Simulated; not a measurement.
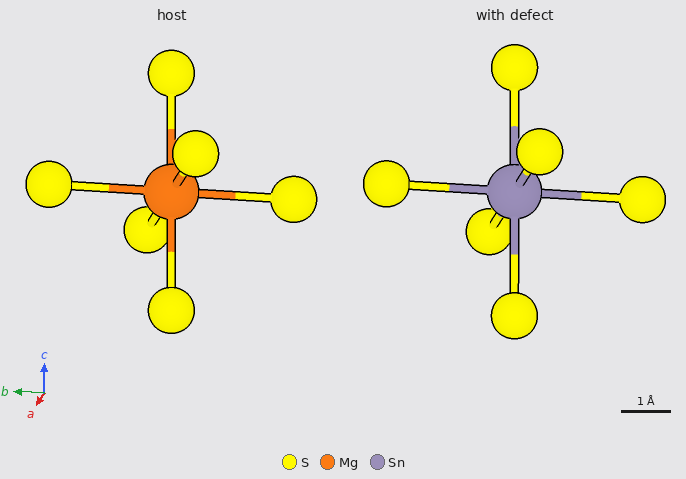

Left: perfect MgS. Right: the same region with one point defect, after relaxing the atoms in a supercell of 64 sites. A ball-and-stick model of the atoms within 3.3 Å of one point, seen from a free direction.

Method: DFT, PBEsol, PAW, plane waves. (plane-wave cutoff 420 eV; k-point mesh 1 × 1 × 1; mesh shifted by (0.25, 0.25, 0.25); no spin polarisation) Fermi-Dirac smearing of 0.01 eV. The axes drawn are those of the host's conventional cell.

What kind of defect was made?

Answer. A magnesium atom is replaced by tin.

The charge state of the cell is 0.

What does the relaxation do around it?

Answer. In the host the Mg atom has 6 S at 2.59 Å; the Sn atom ends with 6 S at 2.71 Å. Of the host's atoms, a sulfur atom moves furthest from its site, by 0.12 Å.

The PBEsol relaxation behind this (64 atoms in its input) needed 4.6 s of wall time on one NVIDIA GB200 GPU, with 8 threads of Arm Neoverse V2. The machine was shared, and the program was a development build.
